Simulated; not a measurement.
# Mg2SO (ordered alloy on zincblende lattice): optics runs under varied settings

Which of these optics inputs for Mg2SO (ordered alloy on zincblende lattice) end well? Each is run as it stands.

Computed with an electronic-structure code (plane waves, PAW; the settings change from run to run, as each input shows, unless a step's input says otherwise).

1 further run of the same task is left out (it didn't finish). Runs told in other sessions of the task aren't counted.

## (1) The structure to begin with

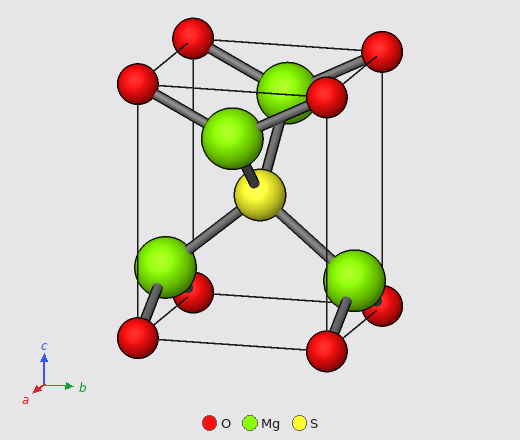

Start, viewed slightly off an axis; oxygen red, magnesium green, sulfur yellow. Atoms on the faces are drawn again on the opposite ones.

Coordinates:

```
O Mg S
1.0
     3.67487    0.00000    0.00000
     0.00000    3.67487    0.00000
     0.00000    0.00000    4.88397
O Mg S
1 2 1
Cartesian
  0.0000 0.0000 0.0000
  0.0000 1.8374 3.9624
  1.8374 0.0000 0.9215
  1.8374 1.8374 2.4420
```

The cell was relaxed beforehand with r2SCAN; those runs aren't shown.

For scale, an earlier run with the standard settings (PBE, 6×6×4, gaussian width 0.1 eV, scissors 0 eV) gave ε∞ 4.05 (xx, yy), 4.72 (zz); tallest peak of ε₂: 7.2 at 7.30 eV.

## (2) Try 1

Input file input.yaml:

```yaml
crystal:
  lattice:
    - [3.6748652521, 0.0, 0.0]
    - [0.0, 3.6748652521, 0.0]
    - [0.0, 0.0, 4.8839684028]
  atoms:
    - { symbol: O, position: [0.0, 0.0, 0.0] }
    - { symbol: Mg, position: [0.0, 0.5, 0.8113170196] }
    - { symbol: S, position: [0.5, 0.5, 0.5] }
    - { symbol: Mg, position: [0.5, 0.0, 0.1886829804] }
kpoints:
  mp_grid: { grid: [1, 1, 1] }
hamiltonian:
  xc: pbe
scf:
  occupations: { method: fixed }
output:
  optics:
    e_range: [0.5, 20]
    de: 0.05
    sigma: 0.15
    scissors: 1.5
    scheme: gaussian
    bands: { spectra_wanted_up_to: 20 }
```

Launch:

```sh
> dft run input.yaml --threads 4 --pin off --max-ram 3686MiB --backend cpu --events-out ev --progress --plain --runs-dir out
```

Output:

```text
Warning: RAYON_NUM_THREADS=4 ignored (pool sized by the plan → 4); use --threads N
Engine: dft, aarch64-unknown-linux-gnu
Pseudopotentials: kind: paw
Pseudopotential: O, paw, valence charge 6, recommended cutoff 420 eV (normal), O.paw
Pseudopotential: Mg, paw, valence charge 10, recommended cutoff 420 eV (normal), Mg.paw
Pseudopotential: S, paw, valence charge 6, recommended cutoff 420 eV (normal), S.paw
Functional definition: PBE
  parameter kappa = 0.804
  parameter beta = 0.06672455060314922
  exchange = pbe_x(kappa = kappa, mu = beta*pi^2/3)
  correlation = pbe_c(beta = beta)
Crystal: 4 atoms, lattice volume = 65.956 Å³
Basis set: ecut = 420 eV, 1281 PW (Γ)
Bands: 20, of which v1, the nominal top of the filled ones, is band 16 counted from 1 (15 counted from 0)
Symmetry: 8 space group operations
Space group: P-4m2 (ITA 115), of the structure as read, at distance tolerance 4.0e-5 Å
k-points: 1
Non-local potential: O, projectors of the file, l = 0: 2, l = 1: 2, l = 2: 1
Non-local potential: Mg, projectors of the file, l = 0: 3, l = 1: 2, l = 2: 1
Non-local potential: S, projectors of the file, l = 0: 2, l = 1: 2, l = 2: 2
PAW form: soft (Blöchl's): semilocal exchange-correlation on the pseudo side does not see the compensation charge
PAW one-centre angular grid: O, 110 points (default); XC on 64 Gauss nodes
PAW one-centre angular grid: Mg, 110 points (default); XC on 64 Gauss nodes
PAW one-centre angular grid: S, 110 points (default); XC on 64 Gauss nodes
Initial density: superposition of atomic densities (neutral atoms: chi_scale 0, normalization atom), corrected by the library's trained network
Initial wavefunctions: pseudopotential atomic-orbital guess
Functional: x = pbe(κ = 0.804, μ = 0.2195149727645171), c = pbe(β = 0.06672455060314922)
SCF iter   1: F=—  HF=-5316.487201 eV  |F-HF|=—  |Δ(HF+E_count)|=         —  Δρ=3.67e-2  dr2=1.16e0  ethr=1.77e-3  ⟨swp⟩=5.0  Hψ=84  notcnv=0  defer=2
preconditioner: auto → Resta (q_TF=auto, 2.418 Å⁻¹)  ε∞=4.1  [insulator: Δε(μ)=1.803 eV  Ē_g=10.359 eV  n_scr=18 (ndim 8)  ℏωp=18.3 eV  f_vac=0.014  ε∞_Penn≈4.1]
SCF iter   2: F=—  HF=-5316.226454 eV  |F-HF|=—  |Δ(HF+E_count)|=   2.61e-1  Δρ=1.64e-2  dr2=1.95e-1  ethr=1.77e-3  ⟨swp⟩=2.0  Hψ=38  notcnv=0  defer=2
SCF iter   3: F=—  HF=-5316.248826 eV  |F-HF|=—  |Δ(HF+E_count)|=   2.24e-2  Δρ=7.13e-3  dr2=4.45e-2  ethr=6.10e-4  ⟨swp⟩=2.0  Hψ=28  notcnv=0  defer=2
SCF iter   4: F=—  HF=-5316.276668 eV  |F-HF|=—  |Δ(HF+E_count)|=   2.78e-2  Δρ=2.33e-3  dr2=3.53e-3  ethr=1.39e-4  ⟨swp⟩=2.0  Hψ=37  notcnv=0  defer=2
SCF iter   5: F=—  HF=-5316.281483 eV  |F-HF|=—  |Δ(HF+E_count)|=   4.81e-3  Δρ=3.65e-4  dr2=8.91e-5  ethr=1.10e-5  ⟨swp⟩=3.0  Hψ=31  notcnv=0  defer=2
SCF iter   6: F=—  HF=-5316.281569 eV  |F-HF|=—  |Δ(HF+E_count)|=   8.63e-5  Δρ=6.58e-5  dr2=3.17e-6  ethr=2.78e-7  ⟨swp⟩=2.0  Hψ=30  notcnv=0  defer=2
SCF iter   7: F=—  HF=-5316.281572 eV  |F-HF|=—  |Δ(HF+E_count)|=   3.36e-6  Δρ=1.57e-5  dr2=2.03e-7  ethr=9.92e-9  ⟨swp⟩=2.0  Hψ=36  notcnv=0
SCF iter   8: F=—  HF=-5316.281572 eV  |F-HF|=—  |Δ(HF+E_count)|=   2.86e-8  Δρ=4.42e-6  dr2=2.53e-8  ethr=6.34e-10  ⟨swp⟩=2.0  Hψ=36  notcnv=0
SCF iter   9: F=—  HF=-5316.281572 eV  |F-HF|=—  |Δ(HF+E_count)|=   2.49e-9  Δρ=1.25e-6  dr2=1.33e-9  ethr=7.90e-11  ⟨swp⟩=2.0  Hψ=27  notcnv=0
SCF iter  10: F=—  HF=-5316.281572 eV  |F-HF|=—  |Δ(HF+E_count)|=  3.82e-11  Δρ=2.13e-7  dr2=3.00e-11  ethr=4.15e-12  ⟨swp⟩=3.0  Hψ=36  notcnv=0
SCF iter  11: F=-5316.281572 eV  HF=-5316.281572 eV  |F-HF|=1.82e-12  |Δ(HF+E_count)|=  3.46e-11  Δρ=3.99e-8  dr2=1.02e-12  ethr=1.00e-12  ⟨swp⟩=7.0  Hψ=89  notcnv=0
SCF 1 converged in 11 iterations: F = -5316.281572 eV  dr2 = 1.02e-12
NSCF: frozen V_eff on 1 k-points
Optics k sum: 0 of 1 k-points
[...]
NSCF: frozen V_eff on 1 k-points
Optics k sum: 0 of 1 k-points
[...]
WARN: output.optics: on 242 of the rows wanted, those up to 20.000 eV, the energy-loss function is not bounded in the bands left out, and is left empty along some axis. In full: what the bands over the 42 summed would add to eps1, eps2 and the energy-loss function is held between a lower and an upper bound (11 Lanczos steps). eps1, eps2 and their loss function (loss_summed_bands) are given on every row as the summed bands alone make them. Along an axis, on a row where the two bounds hold the loss function to about 1 % of the greater of itself and 0.5 % of |1/eps|, its cell (loss_completed) is given, with the completed eps1 and eps2 that it is formed of (a cell that is left empty reads nan in the table and null in the record). The two bounds hold it so along every axis on 149 of the 391 rows up to 20.000 eV; on the other 242, the lowest at 0.500 eV, those cells are left empty along some axis; the steps ended with no row wanted left that a further step could bound, as where the summed bands' own error is too great, or, of a sum inside the cells of its k-points, where these part, or are assumed to part, too far in what the bands left out add (a denser output.optics.nscf_kmesh narrows that). The run works to bound the rows up to 20.000 eV and no higher ones: a peak of the loss function over that energy may be left empty with no warning. To have the run work for it, set output.optics.bands.spectra_wanted_up_to to a higher energy. To bound the rows up to 20.000 eV, whichever of them the table shows (the first pass's bands fell short of that, or broke a premise of the two bounds), the run solved the spectra's band pass at 38 and 42 bands: the last count reaches them. perfect_screening_sum, loss_f_sum_n_eff and, beside carriers, perfect_screening_limit are those of loss_summed_bands: over the bounded function the two sums would run over rows that are not all bounded, and lack what the bands left out lay past the top of the energy grid. Bounded is said of the bands left out alone, which are those that the basis at basis.ecutwfc holds: it says nothing of that cutoff, of the k-point mesh, of what the sum inside its cells errs by (eps2_relative_error), of the factors of all_electron_strengths, nor of how far the SCF is converged. The bands left out are taken at the k-points, and what their mean over the points' cells stands off that by is in neither bound: what is assumed of it, which the test of a row counts in, is 0.50 % of |eps| at the most among the values given; a lone k-point or star has no spread of its own, and two or three are taken to part by no less than one; an output.optics.nscf_kmesh whose points fall into four stars or more gives its own (unshifted, two points a side of a simple cubic cell, which gave two of 64 atoms their empty rows back, and three of a face- or body-centred one)
SCF converged after 11 iterations
Free energy (F): -5316.281572 eV
Harris-Foulkes:  -5316.281572 eV  (|F-HF|=1.82e-12)
Internal energy: -5316.281572 eV  (E = F + TS)
E sigma→0 (E₀):  -5316.281572 eV
Fermi energy:    5.459287 eV
--- Per-component energies (eV) ---
  E_band       = -691.400631
  E_kinetic    = 453.374399
  E_local      = -3863.149589  (includes V_loc(G=0)·N_el)
  E_nonlocal   = 264.506991
  E_hartree    = 1407.397402
  E_xc         = -234.456506
  E_vxc        = -263.539864  (∫ρ·V_xc dr)
  E_paw        = -1344.014156  (= ΣΔE_a)
  E_vpaw       = -97.389917  (= ΣTr[D̂ρ^β])
  E_aug_tail   = 0.002552  (compensation charges beyond the density's cutoff)
  E_ewald      = -1999.942664
  E_smearing   = -0.000000  (= −TS)
  E_closure    = -0.000000  (closes the sum)
  Σ components = -5316.281572   (vs F -5316.281572, Δ=0.00e0)
--- Band table (eV) ---
  k-point 0: bands = ["-69.1753", "-69.1730", "-36.0008", "-35.9879", "-35.9784", "-35.9784", "-35.8205", "-35.8205", "-10.7261", "-5.6768", "2.1081", "3.3256", "3.3256", "4.9595", "5.4593", "5.4593", "6.9309", "10.3718", "11.9607", "14.8802"]
```

Wall time 4.1 s (4 threads of Arm Neoverse V1, shared host); peak memory 0.48 GiB.

optics.tsv begins:

```
# eps_inf(xx yy zz) = 3.785291 3.785291 4.325525
# eps_inf_bands = summed_not_bounded
# eps_inf_summed_bands(xx yy zz) = 3.785291 3.785291 4.325525
# eps_inf_completed(xx yy zz) = withheld withheld 4.375326
# eps2_relative_error = 0.0155
# eps_inf_relative_error = 0.0277
# f_sum_n_eff(xx yy zz) = 14.134037 14.134037 13.935212 of n_electrons = 32.000000
# n_bands = 42
# n_bands_set_by = photon_energy
# valid_up_to_ev = 22.130033
# least_direct_gap_ev = 1.471633e0 at k(fractional) = 0.000000 0.000000 0.000000, k_point = 0, channel = 0, bands = 15 16 (counted from 0)
```

The dielectric function from optics.tsv (yy equals xx), one row in 12 (narrow peaks fall between the rows):

```
E (eV)  ε₂ xx  ε₂ zz  ε₁ xx  ε₁ zz
  2.70   0.00   0.00   4.22   4.99
  3.30   0.34   0.10   4.37   5.75
  3.90   0.32   1.30   4.43   5.90
  4.50   0.29   1.56   4.73   5.58
  5.10   0.39   1.66   5.37   5.93
  5.70   0.95   1.94   6.05   7.21
  6.30   1.67   6.33   6.51   7.91
  6.90   3.00   7.20   6.93   4.24
  7.50   5.55   7.36   7.37   1.69
  8.10   7.56   5.29   4.03   0.77
  8.70   8.45   3.73   1.85   0.67
  9.30   5.49   3.37   0.56   3.20
  9.90   6.23   8.49   0.68   0.55
 10.50   5.73   4.69  -1.00  -2.36
 11.10   3.82   3.27  -0.97  -1.89
 11.70   3.54   2.28  -1.79  -1.26
 12.30   2.65   2.14  -1.64  -0.95
 12.90   1.86   2.33  -1.31  -1.13
 13.50   1.75   1.65  -0.99  -1.32
 14.10   1.65   1.07  -1.12  -1.07
 14.70   1.00   0.83  -1.04  -0.59
 15.30   0.77   0.89  -0.74  -0.37
 15.90   0.59   0.86  -0.53  -0.58
 16.50   0.54   0.57  -0.34  -0.41
 17.10   0.53   0.57  -0.21  -0.19
 17.70   0.45   0.44  -0.14  -0.22
 18.30   0.41   0.37  -0.02  -0.11
 18.90   0.39   0.27   0.01   0.00
 19.50   0.31   0.26   0.09   0.12
```

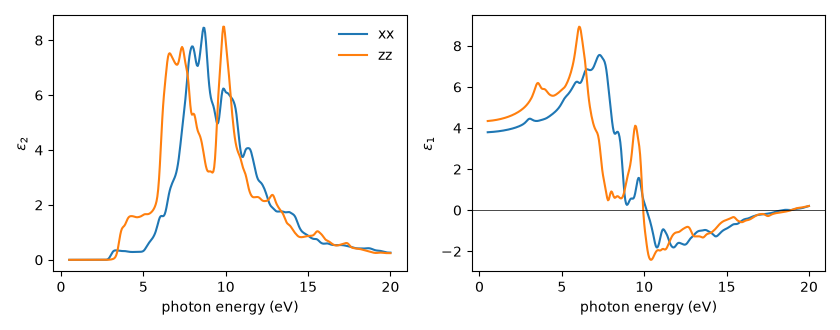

ε₂ and ε₁ against photon energy, from the bands summed.

Tallest peaks of ε₂ (mean of the periodic axes): 7.0 at 7.80 eV, 6.9 at 8.00 eV, 7.0 at 9.85 eV.

Diagnosis: No error, yet the numbers are spoiled by the input. The mesh is a single k point. Fix: use a mesh like that of the sound run.

## (3) Try 2

Edit input.yaml of step 2 so:

```diff
@@ -11,5 +11,5 @@
 kpoints:
-  mp_grid: { grid: [1, 1, 1] }
+  mp_grid: { grid: [4, 4, 4] }
 hamiltonian:
-  xc: pbe
+  xc: pbesol
 scf:
@@ -18,7 +18,7 @@
   optics:
-    e_range: [0.5, 20]
-    de: 0.05
-    sigma: 0.15
-    scissors: 1.5
+    e_range: [0.5, 15]
+    de: 0.1
+    sigma: 0.4
+    scissors: 0
     scheme: gaussian
-    bands: { spectra_wanted_up_to: 20 }
+    bands: { spectra_wanted_up_to: 15 }
```

Launch:

```sh
> dft run input.yaml --threads 4 --pin off --max-ram 3686MiB --backend cpu --events-out ev --progress --plain --runs-dir out
```

Output:

```text
Warning: RAYON_NUM_THREADS=4 ignored (pool sized by the plan → 4); use --threads N
[... 5 set-up lines as earlier in the session ...]
Functional definition: PBEsol
  exchange = pbesol_x
  correlation = pbesol_c
Crystal: 4 atoms, lattice volume = 65.956 Å³
Basis set: ecut = 420 eV, 1281 PW (Γ)
Bands: 20, of which v1, the nominal top of the filled ones, is band 16 counted from 1 (15 counted from 0)
[... 2 set-up lines as earlier in the session ...]
k-points: 18 of 64 (time reversal used)
[... 4 set-up lines as earlier in the session ...]
PAW frozen core: O, regenerated for the run's functional, and the local potential with it (the file was generated under x = pbe(κ = 0.804, μ = 0.2195149727645171), c = pbe(β = 0.06672455060314922))
PAW frozen core: Mg, regenerated for the run's functional, and the local potential with it (the file was generated under x = pbe(κ = 0.804, μ = 0.2195149727645171), c = pbe(β = 0.06672455060314922))
PAW frozen core: S, regenerated for the run's functional, and the local potential with it (the file was generated under x = pbe(κ = 0.804, μ = 0.2195149727645171), c = pbe(β = 0.06672455060314922))
[... 5 set-up lines as earlier in the session ...]
Functional: x = pbesol(κ = 0.804, μ = 0.12345679012345678), c = pbesol(β = 0.046)
SCF iter   1: F=—  HF=-5274.809422 eV  |F-HF|=—  |Δ(HF+E_count)|=         —  Δρ=7.89e-3  dr2=3.79e-2  ethr=1.77e-3  ⟨swp⟩=5.0  Hψ=1554  notcnv=0  defer=36
preconditioner: auto → Resta (q_TF=auto, 2.418 Å⁻¹)  ε∞=3.7  [insulator: Δε(μ)=1.466 eV  Ē_g=11.194 eV  n_scr=18 (ndim 8)  ℏωp=18.3 eV  f_vac=0.014  ε∞_Penn≈3.7]
SCF iter   2: F=—  HF=-5274.799762 eV  |F-HF|=—  |Δ(HF+E_count)|=   9.66e-3  Δρ=2.70e-3  dr2=4.39e-3  ethr=1.19e-4  ⟨swp⟩=2.0  Hψ=684  notcnv=0  defer=36
SCF iter   3: F=—  HF=-5274.798888 eV  |F-HF|=—  |Δ(HF+E_count)|=   8.74e-4  Δρ=9.80e-4  dr2=8.66e-4  ethr=1.37e-5  ⟨swp⟩=2.0  Hψ=528  notcnv=0  defer=36
SCF iter   4: F=—  HF=-5274.798815 eV  |F-HF|=—  |Δ(HF+E_count)|=   7.22e-5  Δρ=3.69e-4  dr2=1.42e-4  ethr=2.71e-6  ⟨swp⟩=2.5  Hψ=493  notcnv=0  defer=36
SCF iter   5: F=—  HF=-5274.798828 eV  |F-HF|=—  |Δ(HF+E_count)|=   1.22e-5  Δρ=5.86e-5  dr2=4.41e-6  ethr=4.44e-7  ⟨swp⟩=2.0  Hψ=483  notcnv=0
SCF iter   6: F=—  HF=-5274.798822 eV  |F-HF|=—  |Δ(HF+E_count)|=   5.48e-6  Δρ=1.19e-5  dr2=1.13e-7  ethr=1.38e-8  ⟨swp⟩=2.1  Hψ=504  notcnv=0
SCF iter   7: F=—  HF=-5274.798823 eV  |F-HF|=—  |Δ(HF+E_count)|=   5.76e-7  Δρ=3.27e-6  dr2=8.31e-9  ethr=3.52e-10  ⟨swp⟩=2.0  Hψ=648  notcnv=0
SCF iter   8: F=—  HF=-5274.798823 eV  |F-HF|=—  |Δ(HF+E_count)|=   6.35e-9  Δρ=6.41e-7  dr2=3.32e-10  ethr=2.60e-11  ⟨swp⟩=2.0  Hψ=494  notcnv=0
SCF iter   9: F=—  HF=-5274.798823 eV  |F-HF|=—  |Δ(HF+E_count)|=  2.24e-10  Δρ=1.26e-7  dr2=1.47e-11  ethr=1.04e-12  ⟨swp⟩=2.1  Hψ=493  notcnv=0
SCF iter  10: F=-5274.798823 eV  HF=-5274.798823 eV  |F-HF|=1.82e-12  |Δ(HF+E_count)|=  1.09e-11  Δρ=2.21e-8  dr2=3.28e-13  ethr=1.00e-12  ⟨swp⟩=3.7  Hψ=1014  notcnv=0
SCF 1 converged in 10 iterations: F = -5274.798823 eV  dr2 = 3.28e-13
NSCF: frozen V_eff on 18 k-points
Optics k sum: 0 of 18 k-points
[...]
output.optics: what the bands over the 42 summed would add to eps1, eps2 and the energy-loss function is held between a lower and an upper bound (8 Lanczos steps). eps1, eps2 and their loss function (loss_summed_bands) are given on every row as the summed bands alone make them. Along an axis, on a row where the two bounds hold the loss function to about 1 % of the greater of itself and 0.5 % of |1/eps|, its cell (loss_completed) is given, with the completed eps1 and eps2 that it is formed of (a cell that is left empty reads nan in the table and null in the record). The two bounds hold it so along every axis on all 146 rows up to 15.000 eV. The run works to bound the rows up to 15.000 eV and no higher ones: a peak of the loss function over that energy may be left empty with no warning. To have the run work for it, set output.optics.bands.spectra_wanted_up_to to a higher energy. perfect_screening_sum, loss_f_sum_n_eff and, beside carriers, perfect_screening_limit are those of loss_summed_bands: over the bounded function the two sums would run over rows that are not all bounded, and lack what the bands left out lay past the top of the energy grid. Bounded is said of the bands left out alone, which are those that the basis at basis.ecutwfc holds: it says nothing of that cutoff, of the k-point mesh, of what the sum inside its cells errs by (eps2_relative_error), of the factors of all_electron_strengths, nor of how far the SCF is converged. The bands left out are taken at the k-points, and what their mean over the points' cells stands off that by is in neither bound: the run's estimate of it, which the test of a row counts in, is 0.15 % of |eps| at the most among the values given; where the mean stood off by over 0.5 % the points' spread read 0.1 to 3 times that
SCF converged after 10 iterations
Free energy (F): -5274.798823 eV
Harris-Foulkes:  -5274.798823 eV  (|F-HF|=1.82e-12)
Internal energy: -5274.798823 eV  (E = F + TS)
E sigma→0 (E₀):  -5274.798823 eV
Fermi energy:    4.778120 eV
--- Per-component energies (eV) ---
  E_band       = -703.721227
  E_kinetic    = 436.740820
  E_local      = -3848.687324  (includes V_loc(G=0)·N_el)
  E_nonlocal   = 268.435406
  E_hartree    = 1395.341109
  E_xc         = -228.710967
  E_vxc        = -258.390213  (∫ρ·V_xc dr)
  E_paw        = -1298.192605  (= ΣΔE_a)
  E_vpaw       = -92.504561  (= ΣTr[D̂ρ^β])
  E_aug_tail   = 0.002441  (compensation charges beyond the density's cutoff)
  E_ewald      = -1999.942664
  E_core_change = 0.214962  (= ΣΔE_core)
  E_smearing   = -0.000000  (= −TS)
  E_closure    = -0.000000  (closes the sum)
  Σ components = -5274.798823   (vs F -5274.798823, Δ=0.00e0)
--- Band table (eV; the first three rows and the last of 18) ---
  k-point 0: bands = ["-68.5660", "-68.5636", "-35.5627", "-35.5627", "-35.5357", "-35.5216", "-35.4451", "-35.4451", "-11.7239", "-6.5724", "1.4244", "2.4003", "2.4003", "4.0326", "4.6257", "4.6257", "6.2818", "9.5451", "11.2218", "14.4719"]
  k-point 1: bands = ["-68.5659", "-68.5637", "-35.5627", "-35.5627", "-35.5349", "-35.5224", "-35.4451", "-35.4451", "-11.7122", "-6.5855", "1.4402", "2.4527", "2.4527", "3.2236", "4.5380", "4.5380", "7.7253", "9.9816", "11.4723", "14.1367"]
  k-point 2: bands = ["-68.5659", "-68.5637", "-35.5627", "-35.5627", "-35.5340", "-35.5235", "-35.4451", "-35.4451", "-11.7004", "-6.5989", "1.4999", "2.5087", "2.5087", "2.6582", "4.4463", "4.4463", "9.3088", "10.5045", "11.9223", "13.1249"]
  k-point 17: bands = ["-68.5645", "-68.5645", "-35.5723", "-35.5605", "-35.5276", "-35.5276", "-35.4618", "-35.4408", "-11.4628", "-5.7689", "1.5713", "1.5713", "2.4521", "2.4521", "2.4706", "2.8017", "10.2870", "10.6310", "11.4203", "11.4203"]
```

Run time: 8.6 s. Hardware: 4 threads of Arm Neoverse V1, shared host; peak memory 0.52 GiB.

optics.tsv begins:

```
# eps_inf(xx yy zz) = 4.179963 4.179963 4.890978
# eps_inf_bands = all
# eps_inf_summed_bands(xx yy zz) = 4.128907 4.128907 4.835204
# eps_inf_completed(xx yy zz) = 4.179963 4.179963 4.890978
# eps2_relative_error = 0.0006
# eps_inf_relative_error = 0.0039
# f_sum_n_eff(xx yy zz) = 13.713772 13.713772 13.438993 of n_electrons = 32.000000
# n_bands = 42
# n_bands_set_by = photon_energy
# valid_up_to_ev = 24.291577
# least_direct_gap_ev = 1.656059e0 at k(fractional) = 0.000000 0.000000 0.000000, k_point = 0, channel = 0, bands = 15 16 (counted from 0)
```

The dielectric function from optics.tsv (yy equals xx), one row in 9 (narrow peaks fall between the rows):

```tsv
E (eV)	ε₂ xx	ε₂ zz	ε₁ xx	ε₁ zz
1.00	0.00	0.00	4.23	4.99
1.90	0.21	0.12	4.46	5.66
2.80	0.25	1.41	4.57	5.98
3.70	0.32	1.75	5.23	6.01
4.60	1.13	3.74	6.20	7.54
5.50	2.96	7.44	7.08	4.16
6.40	6.47	4.38	6.21	0.81
7.30	7.49	3.71	1.54	1.24
8.20	4.86	4.41	0.90	3.37
9.10	4.76	5.39	-0.55	-1.51
10.00	3.67	2.80	-0.79	-1.20
10.90	2.71	2.19	-1.43	-0.70
11.80	1.69	2.05	-1.01	-0.74
12.70	1.49	1.26	-0.78	-0.95
13.60	0.95	0.84	-0.76	-0.41
14.50	0.64	0.91	-0.42	-0.31
```

Tallest peaks of ε₂ (mean of the periodic axes): 6.6 at 7.00 eV, 5.9 at 8.70 eV.

(Continued in part 2 of 2.)
